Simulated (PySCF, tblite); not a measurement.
# Si₂₇H₂₄O₆: electronic excitations, NMR shifts

Wanted: electronic excitations, NMR shifts for Si₂₇H₂₄O₆.

Programs: tblite 0.8.0 and PySCF 2.14.0, with routines of our own; each step states its level. All values are computed. Atoms count from 0.

### 1 The starting structure

57 atoms, charge 0, multiplicity 1; geometry from: force field, distance geometry or constructed start.

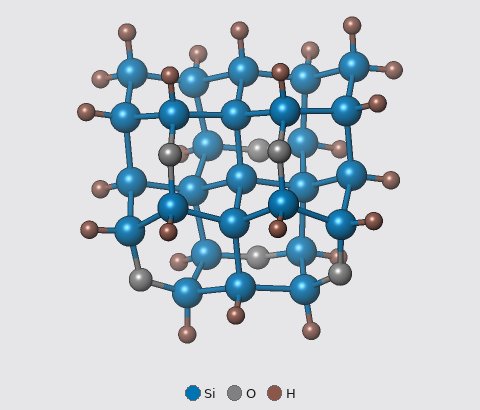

The starting geometry (silicon blue, oxygen grey, hydrogen brown).

### 2 Geometry optimisation with GFN2-xTB

What the job is given:

```
{"job": {"kind": "relax", "xc": "GFN2-xTB", "basis": "xTB"}, "charge": 0, "multiplicity": 1}
Si    -2.547200    -0.040800    -2.193000
Si     0.025200    -2.803800    -2.364200
Si     0.001300    -0.222100    -4.986400
Si    -1.117500    -1.322600     4.075800
Si    -2.553200    -0.407600     2.640200
Si    -0.023000    -2.807500     2.804400
Si    -2.552100    -2.635100     0.403100
Si     0.004500    -0.221900     0.226100
Si    -1.293600    -1.521900    -1.074400
Si    -1.119600    -4.082800     1.328600
Si    -0.034200     2.354400    -2.357700
Si    -1.299700     1.062500    -3.681400
Si     0.025000     2.358000     2.811400
Si    -2.549900     2.190800     0.036300
Si    -0.006100     4.992500     0.220000
Si    -1.299100     3.682000    -1.058200
Si    -1.295900     1.075900     1.520700
Si     2.549200    -0.417000    -2.188100
Si     1.288300    -1.502700    -3.678900
Si     2.560000    -0.044900     2.645800
Si     2.554900    -2.639300     0.047300
Si     1.122200    -4.083000    -0.882100
Si     1.303500    -1.516000     1.527200
Si     1.118900     0.877600     4.083000
Si     2.550800     2.189700     0.414500
Si     1.291900     1.071700    -1.070100
Si     1.289600     3.683700     1.503800
O     -3.362100     1.081300    -1.079500
O     -3.366200    -1.481100     1.479500
O      0.003000    -4.906200     0.225700
O      3.368800     1.057800     1.509500
O      3.363300    -1.509300    -1.057000
O      0.000900    -0.222200     4.904700
H     -3.471900    -0.811900    -2.951200
H     -0.790600    -3.622900    -3.195300
H     -0.799100    -1.018500    -5.861400
H      0.790800     0.581000    -5.862900
H     -1.865800    -2.099200     5.010700
H     -3.488600     0.361100     3.382200
H      0.786100    -3.634800     3.639400
H     -3.489800    -3.384600    -0.361200
H     -1.860800    -5.018900     2.105400
H      0.801000     3.179100    -3.181700
H     -2.113000     1.885500    -4.515500
H     -0.795500     3.193700     3.627100
H     -3.475900     2.956500     0.807200
H     -0.797200     5.858600     1.020100
H      0.791300     5.861400    -0.578600
H     -2.114000     4.514100    -1.885800
H      3.474800     0.357000    -2.949700
H      2.104900    -2.332000    -4.513400
H      3.501200    -0.817600     3.386400
H      3.494200    -3.387100     0.819000
H      1.869500    -5.018100    -1.658600
H      1.873600     1.654700     5.018000
H      3.472400     2.954700    -0.355700
H      2.112400     4.510800     2.322800
```

Launch:

```bash
$ OMP_NUM_THREADS=4 python large_run.py task.json out
```

The driver reads the jobs from task.json and runs them one after another.

Standard output:

```text
step      E/eV     max force
  0   -2266.56956    2.786
  1   -2268.26874    1.917
  2   -2269.98702    1.820
  3   -2270.55196    1.469
  4   -2273.14022    1.097
  5   -2273.52504    0.957
  6   -2274.03742    0.701
  7   -2274.39139    0.824
  8   -2274.69735    0.914
  9   -2274.88404    0.882
 10   -2275.19397    0.830
 11   -2275.56802    0.934
 12   -2275.86370    0.705
 13   -2276.00850    0.377
 14   -2276.06618    0.245
 15   -2276.09623    0.276
 16   -2276.12753    0.299
 17   -2276.15737    0.312
 18   -2276.18384    0.305
 19   -2276.20598    0.201
 20   -2276.22324    0.163
 21   -2276.23809    0.193
 22   -2276.25106    0.177
 23   -2276.26149    0.141
 24   -2276.27165    0.143
 25   -2276.28213    0.127
 26   -2276.29146    0.154
 27   -2276.29884    0.128
 28   -2276.30469    0.114
 29   -2276.31017    0.137
 30   -2276.31625    0.130
 31   -2276.32296    0.175
 32   -2276.33009    0.162
 33   -2276.33705    0.123
 34   -2276.34301    0.117
 35   -2276.34779    0.123
 36   -2276.35182    0.140
 37   -2276.35579    0.131
 38   -2276.36017    0.117
 39   -2276.36469    0.107
 40   -2276.36879    0.104
 41   -2276.37209    0.097
 42   -2276.37442    0.080
 43   -2276.37617    0.070
 44   -2276.37785    0.080
 45   -2276.37978    0.088
 46   -2276.38183    0.068
 47   -2276.38346    0.063
 48   -2276.38436    0.038
 49   -2276.38488    0.035
 50   -2276.38536    0.037
 51   -2276.38595    0.041
 52   -2276.38656    0.046
 53   -2276.38707    0.031
 54   -2276.38746    0.031
 55   -2276.38782    0.040
 56   -2276.38824    0.049
 57   -2276.38867    0.051
 58   -2276.38901    0.032
 59   -2276.38922    0.021
 60   -2276.38937    0.031
 61   -2276.38953    0.034
 62   -2276.38970    0.026
 63   -2276.38984    0.016
```

Along the way:

| step | energy from step 0 (eV) | largest force (eV/Å) |
| --- | --- | --- |
| 0 | 0.0000 | 2.7862 |
| 1 | -1.6992 | 1.9170 |
| 2 | -3.4175 | 1.8191 |
| 3 | -3.9824 | 1.4683 |
| 4 | -6.5707 | 1.0976 |
| 5 | -6.9555 | 0.9566 |
| 6 | -7.4679 | 0.7003 |
| 7 | -7.8218 | 0.8244 |
| 8 | -8.1278 | 0.9144 |
| 12 | -9.2941 | 0.7049 |
| 17 | -9.5878 | 0.3125 |
| 21 | -9.6685 | 0.1930 |
| 26 | -9.7219 | 0.1547 |
| 31 | -9.7534 | 0.1752 |
| 35 | -9.7782 | 0.1221 |
| 40 | -9.7992 | 0.1036 |
| 45 | -9.8102 | 0.0880 |
| 49 | -9.8153 | 0.0354 |
| 54 | -9.8179 | 0.0311 |
| 59 | -9.8197 | 0.0214 |
| 60 | -9.8198 | 0.0307 |
| 61 | -9.8200 | 0.0341 |
| 62 | -9.8201 | 0.0257 |
| 63 | -9.8203 | 0.0158 |

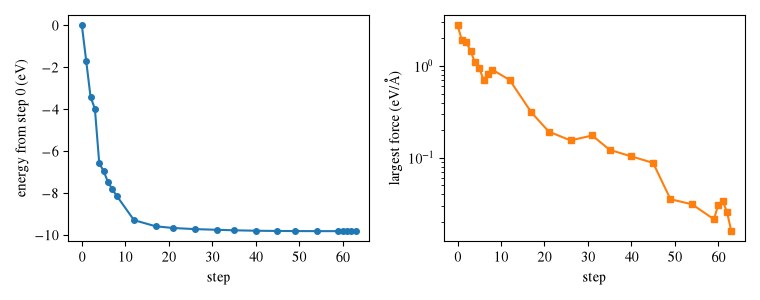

Energy and force, step by step.

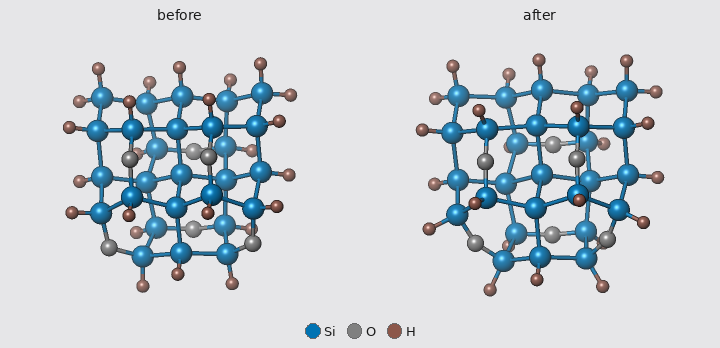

Before and after, at one scale.

Close pairs (by a distance rule), those that changed most:

| bond | before (Å) | after (Å) | change (Å) |
| --- | --- | --- | --- |
| Si7–Si22 | 2.248 | 2.574 | +0.325 |
| Si7–Si16 | 2.248 | 2.536 | +0.288 |
| Si7–Si8 | 2.251 | 2.536 | +0.285 |
| Si7–Si25 | 2.239 | 2.492 | +0.254 |
| Si10–Si25 | 2.250 | 2.402 | +0.152 |
| Si1–Si8 | 2.246 | 2.396 | +0.150 |
| Si12–Si16 | 2.248 | 2.396 | +0.148 |
| Si0–O27 | 1.778 | 1.640 | -0.138 |

The end geometry stands in the next job.

### 3 Electronic excitations: TDA PBE0/6-31G*

What the job is given:

```
{"job": {"kind": "uv", "basis": "6-31G*", "grid": 1, "kgrid": 0, "vcut": 1.5, "nstates": 6, "ntriplets": 2, "tda": true, "delta": [], "pop": true, "xc": "PBE0"}, "charge": 0, "multiplicity": 1}
Si    -2.659187     0.143795    -2.412044
Si    -0.271342    -3.026884    -2.510844
Si    -0.006124    -0.271211    -5.214142
Si    -0.981588    -1.512458     4.202673
Si    -2.598481    -0.568298     2.837069
Si     0.349273    -2.984750     2.985114
Si    -2.598423    -2.836592     0.568403
Si    -0.000056    -0.209303     0.209397
Si    -1.629621    -1.577422    -1.170313
Si    -0.981171    -4.202374     1.513153
Si     0.189682     2.544800    -2.544313
Si    -1.214160     1.229094    -3.907907
Si    -0.271655     2.511455     3.026652
Si    -2.659362     2.411897    -0.143811
Si    -0.006879     5.214500     0.271116
Si    -1.214134     3.907925    -1.229732
Si    -1.629439     1.170701     1.577414
Si     2.610747    -0.580682    -2.392719
Si     1.177508    -1.735194    -3.853336
Si     2.647865     0.132729     2.856079
Si     2.648065    -2.855714    -0.132052
Si     1.020197    -4.251346    -1.007057
Si     1.681916    -1.586619     1.587211
Si     1.020018     1.007848     4.251526
Si     2.610495     2.393265     0.580873
Si     1.574376     1.156655    -1.156733
Si     1.176988     3.853782     1.735302
O     -3.001704     1.263521    -1.263638
O     -2.970963    -1.715036     1.715368
O      0.025911    -4.564884     0.265805
O      2.986109     1.266919     1.717897
O      2.986463    -1.717558    -1.266278
O      0.025731    -0.265148     4.565332
H     -4.016779    -0.114998    -2.932730
H     -1.125427    -3.868839    -3.399916
H     -0.850366    -1.044669    -6.138967
H      0.849672     0.482796    -6.144266
H     -1.441730    -1.888953     5.556726
H     -3.941369    -0.334564     3.423153
H      1.174909    -3.867706     3.868305
H     -3.941531    -3.422929     0.335040
H     -1.441721    -5.556242     1.889557
H      1.068685     3.393991    -3.393877
H     -1.997679     2.121158    -4.802883
H     -1.126118     3.400341     3.868460
H     -4.017002     2.932625     0.115093
H     -0.851572     6.138883     1.044899
H      0.848651     6.145198    -0.482706
H     -1.997974     4.802696    -2.121436
H      3.964291    -0.286572    -2.908862
H      1.992163    -2.624877    -4.723901
H      3.989249    -0.056294     3.455563
H      3.989530    -3.455189     0.057091
H      1.445743    -5.623460    -1.357103
H      1.445244     1.358196     5.623728
H      3.964170     2.909504     0.286871
H      1.991736     4.724746     2.624592
```

Method: TDA PBE0/6-31G*, vertical, gas phase, core orbitals frozen in the response, virtual orbitals cut by energy.

Standard output:

```text
start: PBE on a coarse grid of 60932 points
cycle   1  E = -8277.7092015589  dE =  4.833e+00  |g| = 2.087e+00  |ddm| = 8.583e+00
cycle   2  E = -8264.0273152516  dE =  1.368e+01  |g| = 7.260e+00  |ddm| = 2.587e+01
cycle   3  E = -8278.2876343520  dE = -1.426e+01  |g| = 7.543e-01  |ddm| = 2.482e+01
cycle   4  E = -8278.0914822472  dE =  1.962e-01  |g| = 1.046e+00  |ddm| = 4.866e+00
cycle   5  E = -8278.5313194485  dE = -4.398e-01  |g| = 2.608e-01  |ddm| = 3.121e+00
cycle   6  E = -8278.5539495716  dE = -2.263e-02  |g| = 1.174e-01  |ddm| = 8.699e-01
cycle   7  E = -8278.5577485934  dE = -3.799e-03  |g| = 6.208e-02  |ddm| = 3.335e-01
cycle   8  E = -8278.5588105885  dE = -1.062e-03  |g| = 1.530e-02  |ddm| = 1.502e-01
cycle   9  E = -8278.5588899562  dE = -7.937e-05  |g| = 7.609e-03  |ddm| = 4.788e-02
final grid: 238425 points
cycle  10  E = -8278.7103376614  dE = -2.361e-02  |g| = 9.565e-02  |ddm| = 9.931e-01
cycle  11  E = -8278.7067179153  dE =  3.620e-03  |g| = 1.647e-01  |ddm| = 4.675e-01
cycle  12  E = -8278.7123862503  dE = -5.668e-03  |g| = 7.446e-03  |ddm| = 2.978e-01
cycle  13  E = -8278.7123887621  dE = -2.512e-06  |g| = 6.703e-03  |ddm| = 2.668e-02
cycle  14  E = -8278.7123979019  dE = -9.140e-06  |g| = 1.229e-03  |ddm| = 1.512e-02
cycle  15  E = -8278.7123936663  dE =  4.236e-06  |g| = 5.424e-04  |ddm| = 3.683e-03
cycle  16  E = -8278.7123940214  dE = -3.551e-07  |g| = 2.149e-04  |ddm| = 1.623e-03
cycle  17  E = -8278.7123955820  dE = -1.561e-06  |g| = 4.504e-05  |ddm| = 5.170e-04
converged SCF energy = -8278.7123955820

Static polarisability (au): isotropic 705.672, principal 600.439 755.692 760.885

Singlet excitations
state   eV       nm        f      main configurations
  1   3.5206    352.2   0.03898   H->L 0.92
  2   3.6175    342.7   0.03687   H-1->L 0.85
  3   3.6314    341.4   0.00422   H->L+1 0.95
  4   3.7128    333.9   0.00951   H-1->L+1 0.86
  5   3.7745    328.5   0.00016   H->L+2 0.85, H-1->L+1 0.09
  6   3.8568    321.5   0.00295   H->L+4 0.82

Triplet excitations (Tamm-Dancoff, eV): 3.2572 3.3550
```

Wall time 4.9 min (4 threads of Arm Neoverse V1, shared host); peak memory 3.2 GiB.

Frontier orbitals and where they lie:

| orbital | eV | atoms |
| --- | --- | --- |
| HOMO−4 | -7.08 | Si7 16 %, Si22 16 %, Si25 9 % |
| HOMO−3 | -6.90 | Si7 10 %, Si16 8 %, Si8 8 % |
| HOMO−2 | -6.72 | Si25 11 %, Si7 10 %, Si16 9 % |
| HOMO−1 | -6.39 | O28 8 %, Si16 6 %, Si8 6 % |
| HOMO | -6.30 | Si20 7 %, Si19 7 %, Si22 7 % |
| LUMO | -1.97 | Si23 7 %, Si21 7 %, Si3 6 % |
| LUMO+1 | -1.85 | Si7 20 %, Si22 14 %, Si8 8 % |
| LUMO+2 | -1.68 | Si7 12 %, Si19 10 %, Si20 10 % |
| LUMO+3 | -1.65 | Si7 10 %, Si25 9 %, Si0 8 % |

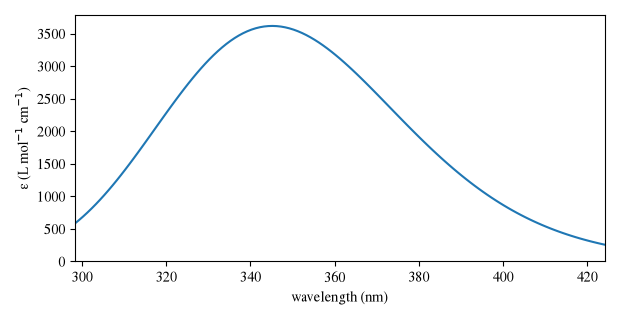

Absorption spectrum: each of the 6 states is a Gaussian band of 0.4 eV half-width at 1/e. Beyond the last state computed it falls off for lack of states.

Further results of this job:

| property | computed |
| --- | --- |
| dipole moment (D) | 0.14 |
| polarisability (Å³) | 104.57 |
| HOMO–LUMO gap (eV) | 4.33 |
| −ε(HOMO) (eV) | 6.30 |

(Part 1 of 2 ends here.)
